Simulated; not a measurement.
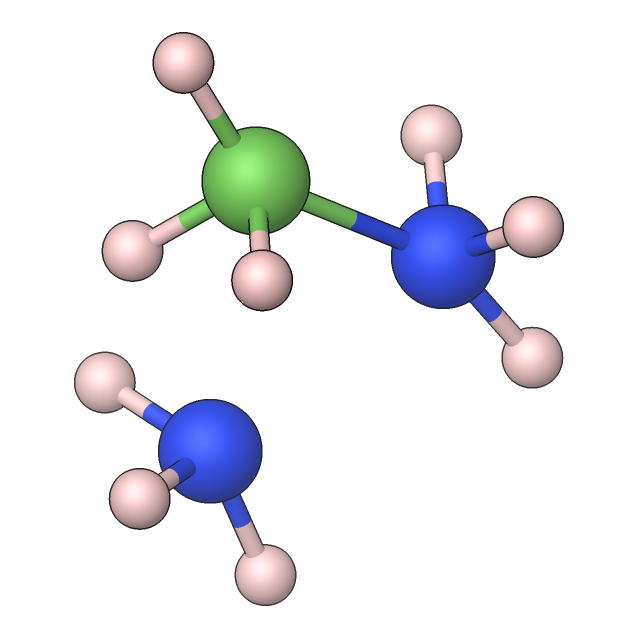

Source: calculation with the program.

The picture shows a molecular structure as a ball-and-stick model. Every bond is drawn as one stick, whatever its order. Colours: silicon blue, hydrogen pink, arsenic green.

Geometry: start.

Q: Which formula does it have?

A: AsH9Si2, 12 atoms: 1 arsenic, 9 hydrogen and 2 silicon. Judged by distances it falls into 2 fragments: AsH6Si, SiH3.

Q: Count the bonded pairs by element.

A: 6 Si–H, 3 As–H, 1 As–Si. Sticks follow a distance rule.

The PBE0-D4/def2-SVP run behind this (12 atoms in its input) needed 52 s of wall time on 8 threads of Arm Neoverse V1. The host was shared, and the program was a development build.
